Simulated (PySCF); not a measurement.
Run report: C$_{6}$H$_{5}$NO$_{2}$, excited-state calculation

The run: excited-state calculation of C$_{6}$H$_{5}$NO$_{2}$. Method and program: TDDFT X3LYP/def2-SVPD, vertical, gas phase, core orbitals frozen in the response (PySCF 2.14.0).

The geometry comes from this level: GFN2-xTB. It belongs to a series of runs on one base structure; here: X3LYP/def2-SVPD; 12 states.

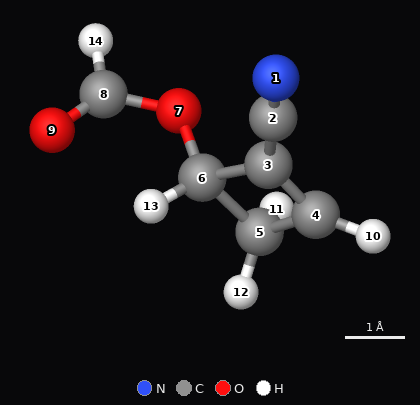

**Figure 1.** The structure (ball-and-stick view, seen at a tilt; atoms are numbered from 1 in the order of the input).

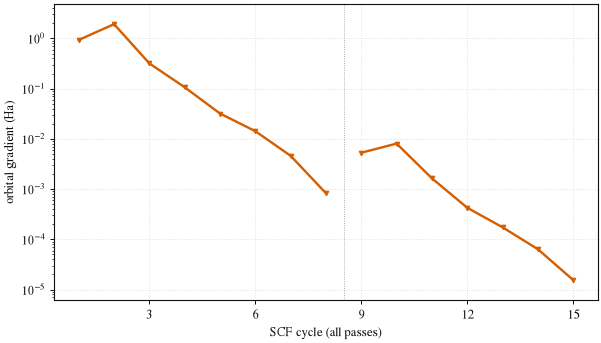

**Figure 2.** Convergence of the self-consistent field: orbital gradient against the SCF cycle. The dotted line marks the change from a coarse to the final integration grid. The first 8 cycles use a coarse grid, the final grid takes over at cycle 9, and the field converges after 15 cycles in all.

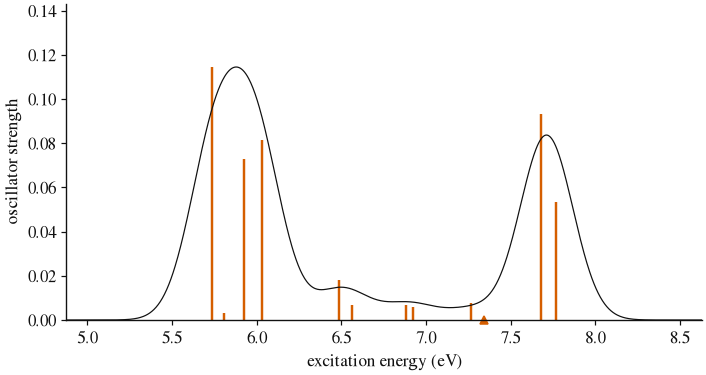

**Figure 3.** Computed excitations as sticks (degenerate states added up, dark ones marked on the axis), with a Gaussian envelope of 0.35 eV full width at half maximum, scaled to the tallest. Of the 12 states the lowest lies at 5.74 eV (f = 0.115); the strongest line is at 5.74 eV, or 216 nm (f = 0.115).

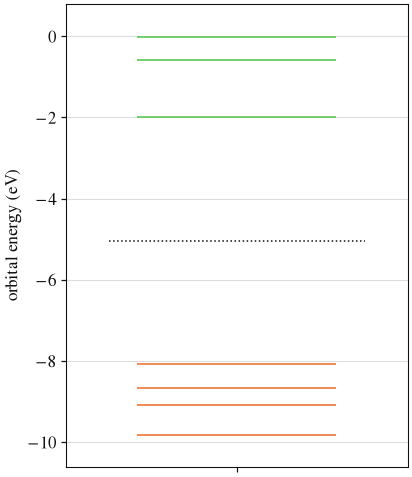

**Figure 4.** Orbital energies near the frontier; the dotted line parts filled from empty levels, and levels within 0.02 eV of each other stand side by side. Highest filled −8.08 eV, lowest empty −2.00 eV, 6.08 eV apart.

The input that produced these results follows, with the program's output.

Input file:
```
{"job": {"kind": "uv", "xc": "X3LYP", "basis": "def2-SVPD", "nstates": 12, "ntriplets": 0, "tda": false}, "charge": 0, "multiplicity": 1}
N     -2.071452     2.008674     1.765089
C     -1.675615     1.172887     1.085707
C     -1.163624     0.166052     0.262750
C     -1.595788    -1.020983    -0.190871
C     -0.329783    -1.337421    -0.928992
C      0.162257     0.063652    -0.473870
O      1.317299     0.052072     0.349958
C      2.302032     0.885952     0.047884
O      2.337561     1.651276    -0.866696
H     -2.519248    -1.559172    -0.089543
H      0.249703    -2.150418    -0.495523
H     -0.415222    -1.482060    -2.004824
H      0.295568     0.794427    -1.278106
H      3.105634     0.754591     0.789895
```

The first line tells a small driver script what to run in PySCF; the rest is the geometry in Å.

Command:
```bash
OMP_NUM_THREADS=1 python <driver script> task.json out
```

What the program printed:
```
coarse grid: 12856 points
cycle   1  E = -436.0236298691  dE =  1.689e+00  |g| = 9.334e-01  |ddm| = 8.837e+00
cycle   2  E = -435.4456479359  dE =  5.780e-01  |g| = 1.924e+00  |ddm| = 3.183e+00
cycle   3  E = -436.1808085106  dE = -7.352e-01  |g| = 3.188e-01  |ddm| = 2.177e+00
cycle   4  E = -436.1994305680  dE = -1.862e-02  |g| = 1.067e-01  |ddm| = 4.386e-01
cycle   5  E = -436.2014186299  dE = -1.988e-03  |g| = 3.203e-02  |ddm| = 1.574e-01
cycle   6  E = -436.2016014221  dE = -1.828e-04  |g| = 1.425e-02  |ddm| = 6.113e-02
cycle   7  E = -436.2016397972  dE = -3.838e-05  |g| = 4.601e-03  |ddm| = 2.085e-02
cycle   8  E = -436.2016443078  dE = -4.511e-06  |g| = 8.285e-04  |ddm| = 7.443e-03
final grid: 127520 points
cycle   9  E = -436.2910720306  dE = -4.427e-05  |g| = 5.305e-03  |ddm| = 1.951e-01
cycle  10  E = -436.2910636063  dE =  8.424e-06  |g| = 8.068e-03  |ddm| = 2.611e-02
cycle  11  E = -436.2910781105  dE = -1.450e-05  |g| = 1.641e-03  |ddm| = 1.466e-02
cycle  12  E = -436.2910787004  dE = -5.899e-07  |g| = 4.257e-04  |ddm| = 2.492e-03
cycle  13  E = -436.2910787319  dE = -3.149e-08  |g| = 1.739e-04  |ddm| = 8.514e-04
cycle  14  E = -436.2910787382  dE = -6.327e-09  |g| = 6.362e-05  |ddm| = 3.891e-04
cycle  15  E = -436.2910787391  dE = -9.014e-10  |g| = 1.551e-05  |ddm| = 1.122e-04
converged SCF energy = -436.2910787391

Static polarisability (au): isotropic 80.670, principal 59.690 85.424 96.897

Singlet excitations
state   eV       nm        f      main configurations
  1   5.7377    216.1   0.11452   H->L 0.54, H-2->L 0.25
  2   5.8061    213.5   0.00316   H-2->L 0.45, H-1->L 0.30, H-1->L+1 0.13
  3   5.9250    209.3   0.07268   H-1->L+1 0.40, H->L 0.26, H->L+1 0.16
  4   6.0311    205.6   0.08143   H-1->L 0.60, H-1->L+1 0.13, H->L 0.08
  5   6.4842    191.2   0.01804   H-3->L 0.58, H->L+2 0.14, H-2->L 0.12
  6   6.5641    188.9   0.00677   H->L+2 0.41, H->L+1 0.22, H-3->L 0.21
  7   6.8828    180.1   0.00680   H->L+1 0.44, H->L+2 0.34, H-1->L+1 0.15
  8   6.9234    179.1   0.00597   H-4->L 0.88
  9   7.2668    170.6   0.00760   H-5->L 0.96
 10   7.3433    168.8   0.00111   H->L+3 0.93
 11   7.6817    161.4   0.09332   H-2->L+1 0.65, H-1->L+2 0.12, H-1->L+3 0.10
 12   7.7698    159.6   0.05361   H-6->L 0.71
```

Results in brief:

```csv
quantity,value
outcome,converged
total energy,−436.291079 hartree
HOMO,−8.08 eV
LUMO,−2.00 eV
dipole moment,4.89 D
mean polarisability,80.67 a.u.
lowest excitation,5.74 eV
hardware,"1 CPU thread, shared host"
wall time,31 s
peak memory,0.97 GiB
```

Notes:

Settings chosen away from the usual ones: X3LYP/def2-SVPD; 12 states.

Hardware: one thread of AMD EPYC 7R13. The machine was shared with other jobs.
